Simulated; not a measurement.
**Run report: VN, single-point calculation**

VN (Fm-3m, 2 atoms in the cell), computed with DFT, PBE, norm-conserving pseudopotentials, the program's default files, scalar-relativistic, no spin polarisation.

It belongs to a series of runs on one base structure; here: volume scaled by 1, norm-conserving files.

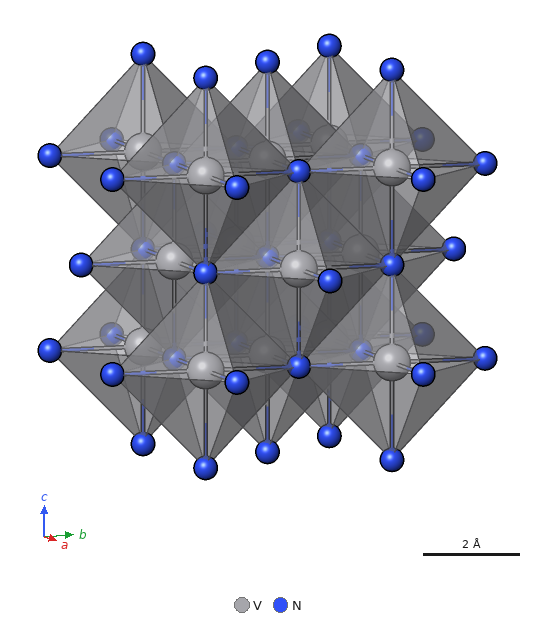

*The structure (polyhedral view of the cell 4 times as large as that of the calculation, set on its symmetry axes, seen slightly off an axis; polyhedra are completed across the faces of the cell).*

The input
```yaml
crystal:
  lattice:
    - [0.0, 2.0584729163, 2.0584729163]
    - [2.0584729163, 0.0, 2.0584729163]
    - [2.0584729163, 2.0584729163, 0.0]
  atoms:
    - { symbol: V, position: [0.0, 0.0, 0.0] }
    - { symbol: "N", position: [0.5, 0.5, 0.5] }
kpoints:
  mp_grid: { grid: [17, 17, 17] }
scf:
  occupations: { method: fermi_dirac, width: 0.05 }
hamiltonian:
  xc: pbe
  pseudopotentials: { kind: nc }
output:
  forces: true
  stress: true
  eigenvalues: true
```

Hardware: 1 thread of Intel Xeon (Granite Rapids), 64 GiB of memory available, shared host.

Launch command:
```bash
dft run input.yaml --threads 1 --pin off --max-ram 2048MiB --backend cpu --events-out ev --progress --plain --runs-dir out
```

The program's output
```
Engine: dft, x86_64-unknown-linux-gnu
Pseudopotentials: kind: nc
Pseudopotential: V, nc, valence charge 13, recommended cutoff 1142.878222 eV (normal), V.nc.paw
Pseudopotential: N, nc, valence charge 5, recommended cutoff 1240 eV (normal), N.nc.paw
Functional definition: PBE
  parameter kappa = 0.804
  parameter beta = 0.06672455060314922
  exchange = pbe_x(kappa = kappa, mu = beta*pi^2/3)
  correlation = pbe_c(beta = beta)
Crystal: 2 atoms, lattice volume = 17.445 Å³
Basis set: ecut = 1240 eV, 1759 PW (Γ), exchange–correlation on 72×72×72 points (8 copies of the dense FFT grid, shifted against one another)
Bands: 13, of which v1, the nominal top of the filled ones, is band 9 counted from 1 (8 counted from 0)
Symmetry: 48 space group operations
Space group: Fm-3m (ITA 225), of the structure as read, at distance tolerance 2.6e-5 Å
k-points: 165 of 4913
Non-local potential: V, projectors of the file, l = 0: 2, l = 1: 2, l = 2: 2
Non-local potential: N, projectors of the file, l = 0: 2, l = 1: 2
Initial density: superposition of atomic densities (chi_scale 0.1, normalization cell, long waves kept (reshape's long-wave potential 0.00 eV rms))
Initial wavefunctions: pseudopotential atomic-orbital guess
Functional: x = pbe(κ = 0.804, μ = 0.2195149727645171), c = pbe(β = 0.06672455060314922)
SCF iter   1: F=—  HF=-2386.237149 eV  |F-HF|=—  |Δ(HF+E_count)|=         —  Δρ=8.33e-2  dr2=1.06e0  ethr=3.10e-3  ⟨swp⟩=7.4  Hψ=30471  notcnv=0  defer=30
automatic band count: the SCF goes on with 17 bands, as 13 were too few: the levels above may hold too much charge
preconditioner: auto → none  [metal: Δε(μ)=0.008 eV  Ē_g=15.048 eV  σ=0.050 eV  W_gap=0.04  n_scr=8 (ndim 8)  ℏωp=28.1 eV  f_vac=0.000  D(μ)=1.51/eV (n_scr^D=14)  sad-step TF]
SCF iter   2: F=—  HF=-2386.066275 eV  |F-HF|=—  |Δ(HF+E_count)|=   1.71e-1  Δρ=3.50e-2  dr2=8.11e-2  ethr=3.10e-3  ⟨swp⟩=2.9  Hψ=5403  notcnv=0  defer=189
SCF iter   3: F=—  HF=-2386.062844 eV  |F-HF|=—  |Δ(HF+E_count)|=   3.43e-3  Δρ=1.65e-2  dr2=2.05e-2  ethr=4.51e-4  ⟨swp⟩=3.3  Hψ=4745  notcnv=0  defer=189
SCF iter   4: F=—  HF=-2386.063945 eV  |F-HF|=—  |Δ(HF+E_count)|=   1.10e-3  Δρ=6.67e-3  dr2=3.13e-3  ethr=1.14e-4  ⟨swp⟩=2.2  Hψ=3549  notcnv=0  defer=189
SCF iter   5: F=—  HF=-2386.063845 eV  |F-HF|=—  |Δ(HF+E_count)|=   1.00e-4  Δρ=1.38e-3  dr2=1.45e-4  ethr=1.74e-5  ⟨swp⟩=2.1  Hψ=3968  notcnv=0  defer=189
SCF iter   6: F=—  HF=-2386.063844 eV  |F-HF|=—  |Δ(HF+E_count)|=   1.16e-6  Δρ=1.47e-4  dr2=1.38e-6  ethr=8.05e-7  ⟨swp⟩=2.8  Hψ=4502  notcnv=0  defer=189
SCF iter   7: F=—  HF=-2386.063846 eV  |F-HF|=—  |Δ(HF+E_count)|=   2.41e-6  Δρ=1.11e-5  dr2=6.59e-9  ethr=5.56e-10  ⟨swp⟩=14.6  Hψ=16301  notcnv=0
SCF iter   8: F=-2386.063846 eV  HF=-2386.063846 eV  |F-HF|=1.53e-10  |Δ(HF+E_count)|=   6.37e-9  Δρ=1.06e-6  dr2=1.84e-10  ethr=3.66e-11  ⟨swp⟩=2.1  Hψ=8122  notcnv=0
SCF 1 converged in 8 iterations: F = -2386.063846 eV  dr2 = 1.84e-10
```

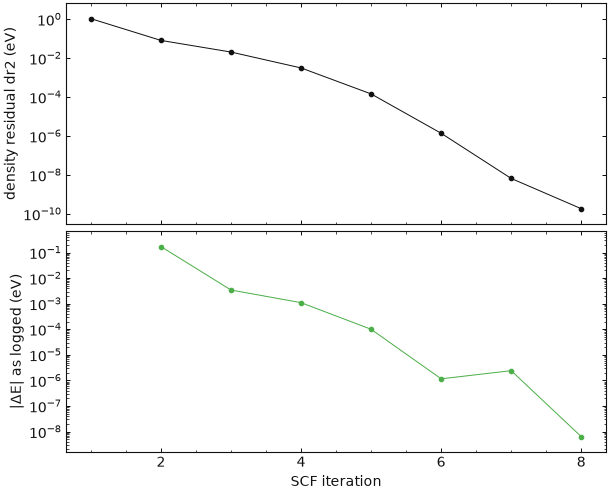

*Convergence of the self-consistent field: density residual dr2 and size of the energy change against the SCF iteration.*

The residual falls at every step.

```
SCF converged after 8 iterations
Free energy (F): -2386.063846 eV
Harris-Foulkes:  -2386.063846 eV  (|F-HF|=1.53e-10)
Internal energy: -2386.048451 eV  (E = F + TS)
E sigma→0 (E₀):  -2386.056149 eV
Entropy (-TS):   -0.015395 eV (-7.698 meV/atom)
Fermi energy:    18.639692 eV
--- Per-component energies (eV) ---
  E_band       = -100.524127
  E_kinetic    = 1027.597521
  E_local      = -1510.813385  (includes V_loc(G=0)·N_el)
  E_nonlocal   = 2.648558
  E_hartree    = 402.074648
  E_xc         = -504.291226
  E_vxc        = -424.106269  (∫ρ·V_xc dr)
  E_ewald      = -1803.264568
  E_smearing   = -0.015395  (= −TS)
  E_closure    = -0.000000  (closes the sum)
  Σ components = -2386.063846   (vs F -2386.063846, Δ=0.00e0)
--- Forces (eV/Å), atoms counted from 1 ---
  atom   1  V     -0.00000000    -0.00000000    -0.00000000
  atom   2  N      0.00000000    -0.00000000    -0.00000000
  max |Σ_I F_I| component: 3.09e-29 eV/Å
--- Stress (GPa, compression-positive) ---
        0.124248       0.000000       0.000000
        0.000000       0.124248      -0.000000
        0.000000      -0.000000       0.124248
  P = ⅓ Tr σ = 0.1242 GPa (1.242 kbar)
--- Band table (eV; the first three rows and the last of 165) ---
  k-point 0: bands = ["-46.7956", "-20.4286", "-20.4286", "-20.4286", "0.6300", "16.3950", "16.3950", "16.3950", "17.1046", "17.1046", "17.1046", "18.1684", "18.1684", "24.6322", "32.7015", "38.4134", "38.4134"]
  k-point 1: bands = ["-46.7931", "-20.4461", "-20.4302", "-20.4302", "0.7012", "15.8511", "15.9619", "15.9619", "17.2291", "17.2291", "17.4484", "18.5850", "18.5850", "24.8194", "32.6790", "38.3401", "38.3401"]
  k-point 2: bands = ["-46.7860", "-20.4959", "-20.4348", "-20.4348", "0.9098", "14.9088", "15.2326", "15.2326", "17.4321", "17.4321", "17.8589", "19.4262", "19.4262", "25.3081", "32.5374", "38.0695", "38.0695"]
  k-point 164: bands = ["-46.6972", "-20.7410", "-20.7112", "-20.5997", "2.8833", "12.1815", "12.4658", "12.7427", "18.5979", "18.9415", "19.8886", "20.8394", "21.5812", "30.7181", "30.9216", "31.8079", "35.6582"]
```

Summary

| quantity | value |
| --- | --- |
| outcome | converged |
| space group (tolerance 0.01 Å) | Fm-3m (225) |
| electrons treated | 18 |
| free energy | −2386.0638 eV |
| Fermi energy | 18.640 eV |
| pressure | 0.12 GPa |
| largest force (length of the vector) | under 0.001 eV/Å |
| wall time | 6.4 s |
| peak memory | 0.41 GiB |

Remarks

The run has no spin polarisation, so a magnetic state may lie lower.
